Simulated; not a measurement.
## Run report: C$_{2}$H$_{7}$Al, molecular dynamics (part 1 of 4)

C$_{2}$H$_{7}$Al, computed with RKS PBE0-D4/def2-SVPD.

It belongs to a series of runs on one base structure; here: dynamics from the highest image of the converged band. Figures and captions count atoms from 1; the log counts them from 0 in places.

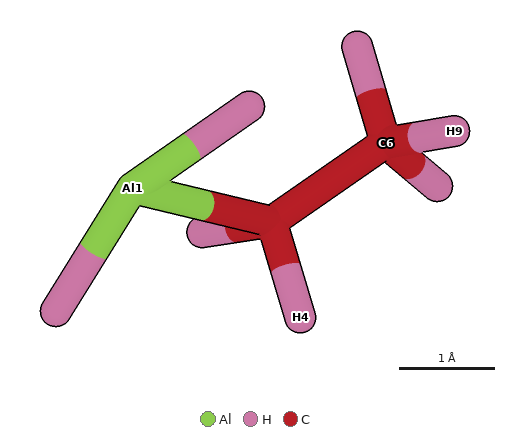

*The starting structure (stick view, seen at a tilt; atoms are numbered from 1 in the order of the input). Sticks mark near contacts.*

Bond lengths as drawn: Al–C 2.28 Å, Al–H 1.57 to 1.58 Å, C–C 1.52 Å and C–H 1.10 Å.

### Results in brief

| quantity | value |
| --- | --- |
| outcome | finished |
| mean temperature over the second half | 1532 K |
| trajectory | 200 steps, 100 fs |
| ensemble | nve |
| temperature in the input | 300.0 K |
| time step | 0.5 fs |
| potential energy (last step) | −8773.7765 eV |
| mean-field energy (last step) | −8773.6914 eV |
| largest force (length of the vector) (last step) | 3.551 eV/Å |
| hardware | 4 threads of Intel Xeon @ 2.50GHz (Skylake/Cascade Lake), 32 GiB of memory available, shared host |
| wall time | 3.8 min (CPU time 14 min) |
| peak memory | 0.25 GiB |

### Remarks

So short a trajectory is not equilibrated.

### Input
```yaml
crystal:
  periodic: [false, false, false]
  atoms:
    - { symbol: Al, position_ang: [-0.213759, -0.022607, 0.547512] }
    - { symbol: H, position_ang: [0.891711, 0.546975, 1.500201] }
    - { symbol: C, position_ang: [2.034846, 0.139953, 0.226907] }
    - { symbol: H, position_ang: [2.183231, -0.934805, 0.018352] }
    - { symbol: H, position_ang: [2.020834, 0.679795, -0.734617] }
    - { symbol: C, position_ang: [3.098779, 0.680419, 1.164266] }
    - { symbol: H, position_ang: [4.109649, 0.583354, 0.737651] }
    - { symbol: H, position_ang: [2.943019, 1.747913, 1.384997] }
    - { symbol: H, position_ang: [3.103686, 0.148729, 2.128759] }
    - { symbol: H, position_ang: [-0.379097, -0.621326, -0.907129] }
basis:
  gaussian: { orbitals: def2-SVPD }
hamiltonian:
  xc: pbe0
  dispersion: d4
md:
  timestep: 0.5
  n_steps: 200
  ensemble: nve
  temperature: 300.0
  initial_velocities: maxwell_boltzmann
  seed: 9160
```

Launch command:
```bash
dft run input.yaml --threads 4 --pin off --max-ram 5120MiB --backend cpu --events-out ev --progress --plain --runs-dir out
```

### Output
```
Engine: dft, x86_64-unknown-linux-gnu
Functional definition: PBE0
  parameter a = 0.25
  parameter kappa = 0.804
  parameter beta = 0.06672455060314922
  exchange = (1 - a)*pbe_x(kappa = kappa, mu = beta*pi^2/3) + a*exact_x
  correlation = pbe_c(beta = beta)
1031 factors; their error is unknown
mean field evaluation 1: about -8762.4386 eV, gradient 5.7e1 eV
mean field evaluation 2: about -8733.4892 eV, gradient 1.0e2 eV
mean field evaluation 4: about -8771.7211 eV, gradient 1.1e1 eV
mean field evaluation 8: about -8772.1161 eV, gradient 1.6e-1 eV
mean field evaluation 16: about -8772.1594 eV, gradient 1.3e-4 eV
mean field -8772.15938900 eV, -322.3709115624 hartree, gradient 1.8e-5 eV, S^2 0.000000; 0 other end points of the search recorded, 0 dependent functions left out
the calculation of the forces begins
reference -8772.15942712 eV, -322.3709129633 hartree; 16, 16 occupied and 104, 104 virtual orbitals, 1031 factors
md step     0: t =     0.00 fs  T =   300.0 K  F+E_penalty+E_count = -8772.28372233 eV  E_kin = 0.310224 eV  conserved = -8771.97349833 eV  (28 SCF iters)
these checks for a lower state are left out or cut short: starts, cluster_reference, orbital_swaps, neighbouring_geometries, increment
1031 factors; their error is unknown
mean field -8772.15129654 eV, -322.3706141702 hartree, gradient 1.5e-5 eV, S^2 0.000000; 0 other end points of the search recorded, 0 dependent functions left out
the calculation of the forces begins
reference -8772.15133470 eV, -322.3706155725 hartree; 16, 16 occupied and 104, 104 virtual orbitals, 1031 factors
md step     1: t =     0.50 fs  T =   292.3 K  F+E_penalty+E_count = -8772.27568187 eV  E_kin = 0.302299 eV  conserved = -8771.97338311 eV  (31 SCF iters)
[... from here on the SCF iterations and repeated set-up lines of each step are left out, up to the last step ...]
md step     2: t =     1.00 fs  T =   270.8 K  F+E_penalty+E_count = -8772.25313862 eV  E_kin = 0.280072 eV  conserved = -8771.97306700 eV  (32 SCF iters)
md step     3: t =     1.50 fs  T =   240.2 K  F+E_penalty+E_count = -8772.22105779 eV  E_kin = 0.248415 eV  conserved = -8771.97264267 eV  (31 SCF iters)
md step     4: t =     2.00 fs  T =   206.8 K  F+E_penalty+E_count = -8772.18611748 eV  E_kin = 0.213893 eV  conserved = -8771.97222446 eV  (31 SCF iters)
md step     5: t =     2.50 fs  T =   177.0 K  F+E_penalty+E_count = -8772.15491491 eV  E_kin = 0.183000 eV  conserved = -8771.97191516 eV  (31 SCF iters)
md step     6: t =     3.00 fs  T =   155.3 K  F+E_penalty+E_count = -8772.13234423 eV  E_kin = 0.160566 eV  conserved = -8771.97177832 eV  (31 SCF iters)
md step     7: t =     3.50 fs  T =   143.9 K  F+E_penalty+E_count = -8772.12058902 eV  E_kin = 0.148764 eV  conserved = -8771.97182498 eV  (31 SCF iters)
md step     8: t =     4.00 fs  T =   142.1 K  F+E_penalty+E_count = -8772.11895432 eV  E_kin = 0.146940 eV  conserved = -8771.97201387 eV  (32 SCF iters)
md step     9: t =     4.50 fs  T =   147.2 K  F+E_penalty+E_count = -8772.12451018 eV  E_kin = 0.152240 eV  conserved = -8771.97226976 eV  (31 SCF iters)
md step    10: t =     5.00 fs  T =   155.5 K  F+E_penalty+E_count = -8772.13329256 eV  E_kin = 0.160791 eV  conserved = -8771.97250150 eV  (32 SCF iters)
md step    11: t =     5.50 fs  T =   163.5 K  F+E_penalty+E_count = -8772.14174395 eV  E_kin = 0.169119 eV  conserved = -8771.97262461 eV  (32 SCF iters)
md step    12: t =     6.00 fs  T =   169.7 K  F+E_penalty+E_count = -8772.14805201 eV  E_kin = 0.175472 eV  conserved = -8771.97258026 eV  (31 SCF iters)
md step    13: t =     6.50 fs  T =   174.7 K  F+E_penalty+E_count = -8772.15305459 eV  E_kin = 0.180697 eV  conserved = -8771.97235798 eV  (31 SCF iters)
md step    14: t =     7.00 fs  T =   182.1 K  F+E_penalty+E_count = -8772.16036047 eV  E_kin = 0.188348 eV  conserved = -8771.97201226 eV  (30 SCF iters)
md step    15: t =     7.50 fs  T =   197.1 K  F+E_penalty+E_count = -8772.17544929 eV  E_kin = 0.203791 eV  conserved = -8771.97165838 eV  (31 SCF iters)
md step    16: t =     8.00 fs  T =   224.8 K  F+E_penalty+E_count = -8772.20387088 eV  E_kin = 0.232442 eV  conserved = -8771.97142848 eV  (31 SCF iters)
md step    17: t =     8.50 fs  T =   268.7 K  F+E_penalty+E_count = -8772.24922201 eV  E_kin = 0.277817 eV  conserved = -8771.97140547 eV  (30 SCF iters)
md step    18: t =     9.00 fs  T =   329.1 K  F+E_penalty+E_count = -8772.31191486 eV  E_kin = 0.340345 eV  conserved = -8771.97157010 eV  (29 SCF iters)
md step    19: t =     9.50 fs  T =   403.9 K  F+E_penalty+E_count = -8772.38949445 eV  E_kin = 0.417686 eV  conserved = -8771.97180885 eV  (30 SCF iters)
md step    20: t =    10.00 fs  T =   489.7 K  F+E_penalty+E_count = -8772.47839495 eV  E_kin = 0.506410 eV  conserved = -8771.97198476 eV  (30 SCF iters, 3 dispersion substeps)
md step    21: t =    10.50 fs  T =   584.2 K  F+E_penalty+E_count = -8772.57614402 eV  E_kin = 0.604137 eV  conserved = -8771.97200684 eV  (30 SCF iters, 3 dispersion substeps)
md step    22: t =    11.00 fs  T =   687.4 K  F+E_penalty+E_count = -8772.68274808 eV  E_kin = 0.710830 eV  conserved = -8771.97191763 eV  (30 SCF iters, 3 dispersion substeps)
md step    23: t =    11.50 fs  T =   801.0 K  F+E_penalty+E_count = -8772.80021984 eV  E_kin = 0.828286 eV  conserved = -8771.97193356 eV  (29 SCF iters, 3 dispersion substeps)
md step    24: t =    12.00 fs  T =   925.6 K  F+E_penalty+E_count = -8772.92957852 eV  E_kin = 0.957106 eV  conserved = -8771.97247209 eV  (29 SCF iters, 3 dispersion substeps)
md step    25: t =    12.50 fs  T =  1054.9 K  F+E_penalty+E_count = -8773.06499287 eV  E_kin = 1.090854 eV  conserved = -8771.97413907 eV  (29 SCF iters, 3 dispersion substeps)
md step    26: t =    13.00 fs  T =  1168.2 K  F+E_penalty+E_count = -8773.18556402 eV  E_kin = 1.208004 eV  conserved = -8771.97755973 eV  (29 SCF iters, 3 dispersion substeps)
md step    27: t =    13.50 fs  T =  1223.5 K  F+E_penalty+E_count = -8773.24789866 eV  E_kin = 1.265164 eV  conserved = -8771.98273460 eV  (29 SCF iters, 3 dispersion substeps)
md step    28: t =    14.00 fs  T =  1162.8 K  F+E_penalty+E_count = -8773.18990270 eV  E_kin = 1.202423 eV  conserved = -8771.98747934 eV  (29 SCF iters, 3 dispersion substeps)
md step    29: t =    14.50 fs  T =   949.6 K  F+E_penalty+E_count = -8772.96791229 eV  E_kin = 0.981997 eV  conserved = -8771.98591488 eV  (29 SCF iters, 3 dispersion substeps)
md step    30: t =    15.00 fs  T =   645.2 K  F+E_penalty+E_count = -8772.64022797 eV  E_kin = 0.667213 eV  conserved = -8771.97301485 eV  (30 SCF iters, 3 dispersion substeps)
md step    31: t =    15.50 fs  T =   443.9 K  F+E_penalty+E_count = -8772.41770405 eV  E_kin = 0.459035 eV  conserved = -8771.95866890 eV  (28 SCF iters, 3 dispersion substeps)
md step    32: t =    16.00 fs  T =   526.1 K  F+E_penalty+E_count = -8772.50657460 eV  E_kin = 0.544016 eV  conserved = -8771.96255888 eV  (28 SCF iters, 3 dispersion substeps)
md step    33: t =    16.50 fs  T =   842.7 K  F+E_penalty+E_count = -8772.85125802 eV  E_kin = 0.871461 eV  conserved = -8771.97979719 eV  (28 SCF iters, 3 dispersion substeps)
md step    34: t =    17.00 fs  T =  1168.1 K  F+E_penalty+E_count = -8773.19776796 eV  E_kin = 1.207878 eV  conserved = -8771.98988978 eV  (29 SCF iters, 3 dispersion substeps)
md step    35: t =    17.50 fs  T =  1336.7 K  F+E_penalty+E_count = -8773.37080265 eV  E_kin = 1.382297 eV  conserved = -8771.98850560 eV  (28 SCF iters, 3 dispersion substeps)
md step    36: t =    18.00 fs  T =  1331.0 K  F+E_penalty+E_count = -8773.35881567 eV  E_kin = 1.376379 eV  conserved = -8771.98243696 eV  (29 SCF iters, 3 dispersion substeps)
md step    37: t =    18.50 fs  T =  1213.7 K  F+E_penalty+E_count = -8773.23185790 eV  E_kin = 1.255052 eV  conserved = -8771.97680585 eV  (29 SCF iters, 3 dispersion substeps)
md step    38: t =    19.00 fs  T =  1055.8 K  F+E_penalty+E_count = -8773.06492936 eV  E_kin = 1.091802 eV  conserved = -8771.97312707 eV  (28 SCF iters, 3 dispersion substeps)
md step    39: t =    19.50 fs  T =   907.7 K  F+E_penalty+E_count = -8772.90986994 eV  E_kin = 0.938629 eV  conserved = -8771.97124125 eV  (29 SCF iters, 3 dispersion substeps)
md step    40: t =    20.00 fs  T =   796.2 K  F+E_penalty+E_count = -8772.79396123 eV  E_kin = 0.823346 eV  conserved = -8771.97061511 eV  (30 SCF iters, 3 dispersion substeps)
md step    41: t =    20.50 fs  T =   730.5 K  F+E_penalty+E_count = -8772.72618561 eV  E_kin = 0.755414 eV  conserved = -8771.97077183 eV  (30 SCF iters, 3 dispersion substeps)
md step    42: t =    21.00 fs  T =   708.3 K  F+E_penalty+E_count = -8772.70377785 eV  E_kin = 0.732432 eV  conserved = -8771.97134576 eV  (30 SCF iters, 3 dispersion substeps)
md step    43: t =    21.50 fs  T =   720.9 K  F+E_penalty+E_count = -8772.71753121 eV  E_kin = 0.745489 eV  conserved = -8771.97204245 eV  (30 SCF iters, 3 dispersion substeps)
md step    44: t =    22.00 fs  T =   757.7 K  F+E_penalty+E_count = -8772.75616942 eV  E_kin = 0.783539 eV  conserved = -8771.97263034 eV  (30 SCF iters, 3 dispersion substeps)
md step    45: t =    22.50 fs  T =   809.3 K  F+E_penalty+E_count = -8772.80989016 eV  E_kin = 0.836916 eV  conserved = -8771.97297432 eV  (30 SCF iters, 3 dispersion substeps)
md step    46: t =    23.00 fs  T =   869.8 K  F+E_penalty+E_count = -8772.87246672 eV  E_kin = 0.899409 eV  conserved = -8771.97305817 eV  (30 SCF iters, 3 dispersion substeps)
md step    47: t =    23.50 fs  T =   936.7 K  F+E_penalty+E_count = -8772.94154746 eV  E_kin = 0.968587 eV  conserved = -8771.97296029 eV  (30 SCF iters, 3 dispersion substeps)
md step    48: t =    24.00 fs  T =  1010.3 K  F+E_penalty+E_count = -8773.01755159 eV  E_kin = 1.044744 eV  conserved = -8771.97280730 eV  (30 SCF iters, 3 dispersion substeps)
md step    49: t =    24.50 fs  T =  1091.9 K  F+E_penalty+E_count = -8773.10184348 eV  E_kin = 1.129111 eV  conserved = -8771.97273243 eV  (29 SCF iters, 3 dispersion substeps)
md step    50: t =    25.00 fs  T =  1181.6 K  F+E_penalty+E_count = -8773.19477408 eV  E_kin = 1.221918 eV  conserved = -8771.97285650 eV  (30 SCF iters, 3 dispersion substeps)
md step    51: t =    25.50 fs  T =  1277.2 K  F+E_penalty+E_count = -8773.29399285 eV  E_kin = 1.320698 eV  conserved = -8771.97329452 eV  (29 SCF iters, 3 dispersion substeps)
md step    52: t =    26.00 fs  T =  1372.1 K  F+E_penalty+E_count = -8773.39303016 eV  E_kin = 1.418854 eV  conserved = -8771.97417595 eV  (29 SCF iters, 3 dispersion substeps)
md step    53: t =    26.50 fs  T =  1454.6 K  F+E_penalty+E_count = -8773.47986150 eV  E_kin = 1.504219 eV  conserved = -8771.97564244 eV  (29 SCF iters, 3 dispersion substeps)
md step    54: t =    27.00 fs  T =  1506.1 K  F+E_penalty+E_count = -8773.53517375 eV  E_kin = 1.557410 eV  conserved = -8771.97776375 eV  (28 SCF iters, 3 dispersion substeps)
md step    55: t =    27.50 fs  T =  1499.8 K  F+E_penalty+E_count = -8773.53110073 eV  E_kin = 1.550918 eV  conserved = -8771.98018260 eV  (28 SCF iters, 3 dispersion substeps)
md step    56: t =    28.00 fs  T =  1408.9 K  F+E_penalty+E_count = -8773.43841871 eV  E_kin = 1.456864 eV  conserved = -8771.98155485 eV  (28 SCF iters, 3 dispersion substeps)
md step    57: t =    28.50 fs  T =  1228.6 K  F+E_penalty+E_count = -8773.24990553 eV  E_kin = 1.270423 eV  conserved = -8771.97948218 eV  (28 SCF iters, 3 dispersion substeps)
md step    58: t =    29.00 fs  T =  1006.6 K  F+E_penalty+E_count = -8773.01344554 eV  E_kin = 1.040933 eV  conserved = -8771.97251234 eV  (26 SCF iters, 3 dispersion substeps)
md step    59: t =    29.50 fs  T =   850.9 K  F+E_penalty+E_count = -8772.84445351 eV  E_kin = 0.879909 eV  conserved = -8771.96454494 eV  (30 SCF iters, 3 dispersion substeps)
md step    60: t =    30.00 fs  T =   869.3 K  F+E_penalty+E_count = -8772.86262627 eV  E_kin = 0.898922 eV  conserved = -8771.96370466 eV  (30 SCF iters, 3 dispersion substeps)
md step    61: t =    30.50 fs  T =  1071.7 K  F+E_penalty+E_count = -8773.07964755 eV  E_kin = 1.108247 eV  conserved = -8771.97140081 eV  (30 SCF iters, 3 dispersion substeps)
md step    62: t =    31.00 fs  T =  1355.1 K  F+E_penalty+E_count = -8773.38117241 eV  E_kin = 1.401296 eV  conserved = -8771.97987648 eV  (28 SCF iters, 3 dispersion substeps)
md step    63: t =    31.50 fs  T =  1595.1 K  F+E_penalty+E_count = -8773.63281263 eV  E_kin = 1.649508 eV  conserved = -8771.98330474 eV  (29 SCF iters, 3 dispersion substeps)
md step    64: t =    32.00 fs  T =  1726.9 K  F+E_penalty+E_count = -8773.76795131 eV  E_kin = 1.785731 eV  conserved = -8771.98221988 eV  (28 SCF iters, 3 dispersion substeps)
md step    65: t =    32.50 fs  T =  1749.6 K  F+E_penalty+E_count = -8773.78861184 eV  E_kin = 1.809265 eV  conserved = -8771.97934694 eV  (28 SCF iters, 3 dispersion substeps)
md step    66: t =    33.00 fs  T =  1694.5 K  F+E_penalty+E_count = -8773.72873386 eV  E_kin = 1.752220 eV  conserved = -8771.97651348 eV  (29 SCF iters, 3 dispersion substeps)
md step    67: t =    33.50 fs  T =  1597.3 K  F+E_penalty+E_count = -8773.62613370 eV  E_kin = 1.651763 eV  conserved = -8771.97437095 eV  (29 SCF iters, 3 dispersion substeps)
md step    68: t =    34.00 fs  T =  1487.3 K  F+E_penalty+E_count = -8773.51100335 eV  E_kin = 1.538029 eV  conserved = -8771.97297455 eV  (29 SCF iters, 3 dispersion substeps)
md step    69: t =    34.50 fs  T =  1384.5 K  F+E_penalty+E_count = -8773.40385486 eV  E_kin = 1.431666 eV  conserved = -8771.97218852 eV  (30 SCF iters, 3 dispersion substeps)
md step    70: t =    35.00 fs  T =  1300.3 K  F+E_penalty+E_count = -8773.31644074 eV  E_kin = 1.344603 eV  conserved = -8771.97183727 eV  (30 SCF iters, 3 dispersion substeps)
md step    71: t =    35.50 fs  T =  1239.5 K  F+E_penalty+E_count = -8773.25352325 eV  E_kin = 1.281788 eV  conserved = -8771.97173551 eV  (30 SCF iters, 3 dispersion substeps)
md step    72: t =    36.00 fs  T =  1203.4 K  F+E_penalty+E_count = -8773.21615099 eV  E_kin = 1.244387 eV  conserved = -8771.97176434 eV  (30 SCF iters, 3 dispersion substeps)
md step    73: t =    36.50 fs  T =  1191.4 K  F+E_penalty+E_count = -8773.20383955 eV  E_kin = 1.231991 eV  conserved = -8771.97184824 eV  (30 SCF iters, 3 dispersion substeps)
md step    74: t =    37.00 fs  T =  1202.4 K  F+E_penalty+E_count = -8773.21534584 eV  E_kin = 1.243421 eV  conserved = -8771.97192499 eV  (30 SCF iters, 3 dispersion substeps)
md step    75: t =    37.50 fs  T =  1235.5 K  F+E_penalty+E_count = -8773.24950861 eV  E_kin = 1.277556 eV  conserved = -8771.97195254 eV  (30 SCF iters, 3 dispersion substeps)
md step    76: t =    38.00 fs  T =  1290.1 K  F+E_penalty+E_count = -8773.30594850 eV  E_kin = 1.334029 eV  conserved = -8771.97191936 eV  (28 SCF iters, 3 dispersion substeps)
md step    77: t =    38.50 fs  T =  1366.9 K  F+E_penalty+E_count = -8773.38539730 eV  E_kin = 1.413534 eV  conserved = -8771.97186303 eV  (30 SCF iters, 3 dispersion substeps)
md step    78: t =    39.00 fs  T =  1467.6 K  F+E_penalty+E_count = -8773.48956977 eV  E_kin = 1.517639 eV  conserved = -8771.97193068 eV  (30 SCF iters, 3 dispersion substeps)
md step    79: t =    39.50 fs  T =  1592.0 K  F+E_penalty+E_count = -8773.61871597 eV  E_kin = 1.646242 eV  conserved = -8771.97247375 eV  (30 SCF iters, 3 dispersion substeps)
md step    80: t =    40.00 fs  T =  1732.3 K  F+E_penalty+E_count = -8773.76527807 eV  E_kin = 1.791317 eV  conserved = -8771.97396141 eV  (29 SCF iters, 3 dispersion substeps)
md step    81: t =    40.50 fs  T =  1867.1 K  F+E_penalty+E_count = -8773.90753974 eV  E_kin = 1.930730 eV  conserved = -8771.97680936 eV  (29 SCF iters, 3 dispersion substeps)
md step    82: t =    41.00 fs  T =  1958.0 K  F+E_penalty+E_count = -8774.00575343 eV  E_kin = 2.024729 eV  conserved = -8771.98102420 eV  (29 SCF iters, 3 dispersion substeps)
md step    83: t =    41.50 fs  T =  1952.7 K  F+E_penalty+E_count = -8774.00462298 eV  E_kin = 2.019262 eV  conserved = -8771.98536059 eV  (28 SCF iters, 3 dispersion substeps)
md step    84: t =    42.00 fs  T =  1806.9 K  F+E_penalty+E_count = -8773.85476121 eV  E_kin = 1.868498 eV  conserved = -8771.98626341 eV  (28 SCF iters, 3 dispersion substeps)
md step    85: t =    42.50 fs  T =  1534.2 K  F+E_penalty+E_count = -8773.56573242 eV  E_kin = 1.586456 eV  conserved = -8771.97927655 eV  (28 SCF iters, 3 dispersion substeps)
md step    86: t =    43.00 fs  T =  1252.6 K  F+E_penalty+E_count = -8773.26176704 eV  E_kin = 1.295262 eV  conserved = -8771.96650539 eV  (29 SCF iters, 3 dispersion substeps)
md step    87: t =    43.50 fs  T =  1136.8 K  F+E_penalty+E_count = -8773.13637351 eV  E_kin = 1.175528 eV  conserved = -8771.96084514 eV  (29 SCF iters, 3 dispersion substeps)
md step    88: t =    44.00 fs  T =  1259.5 K  F+E_penalty+E_count = -8773.27150914 eV  E_kin = 1.302387 eV  conserved = -8771.96912227 eV  (29 SCF iters, 3 dispersion substeps)
md step    89: t =    44.50 fs  T =  1515.5 K  F+E_penalty+E_count = -8773.54761050 eV  E_kin = 1.567125 eV  conserved = -8771.98048584 eV  (29 SCF iters, 3 dispersion substeps)
md step    90: t =    45.00 fs  T =  1742.2 K  F+E_penalty+E_count = -8773.78639122 eV  E_kin = 1.801585 eV  conserved = -8771.98480609 eV  (29 SCF iters, 3 dispersion substeps)
md step    91: t =    45.50 fs  T =  1854.0 K  F+E_penalty+E_count = -8773.90011623 eV  E_kin = 1.917236 eV  conserved = -8771.98288026 eV  (29 SCF iters, 3 dispersion substeps)
md step    92: t =    46.00 fs  T =  1853.9 K  F+E_penalty+E_count = -8773.89610104 eV  E_kin = 1.917053 eV  conserved = -8771.97904816 eV  (29 SCF iters, 3 dispersion substeps)
md step    93: t =    46.50 fs  T =  1782.3 K  F+E_penalty+E_count = -8773.81888119 eV  E_kin = 1.843059 eV  conserved = -8771.97582204 eV  (30 SCF iters, 3 dispersion substeps)
md step    94: t =    47.00 fs  T =  1679.8 K  F+E_penalty+E_count = -8773.71082830 eV  E_kin = 1.737039 eV  conserved = -8771.97378892 eV  (30 SCF iters, 3 dispersion substeps)
md step    95: t =    47.50 fs  T =  1573.8 K  F+E_penalty+E_count = -8773.60016385 eV  E_kin = 1.627427 eV  conserved = -8771.97273705 eV  (30 SCF iters, 3 dispersion substeps)
md step    96: t =    48.00 fs  T =  1479.3 K  F+E_penalty+E_count = -8773.50200713 eV  E_kin = 1.529711 eV  conserved = -8771.97229573 eV  (27 SCF iters, 3 dispersion substeps)
md step    97: t =    48.50 fs  T =  1402.6 K  F+E_penalty+E_count = -8773.42252206 eV  E_kin = 1.450398 eV  conserved = -8771.97212418 eV  (30 SCF iters, 3 dispersion substeps)
```
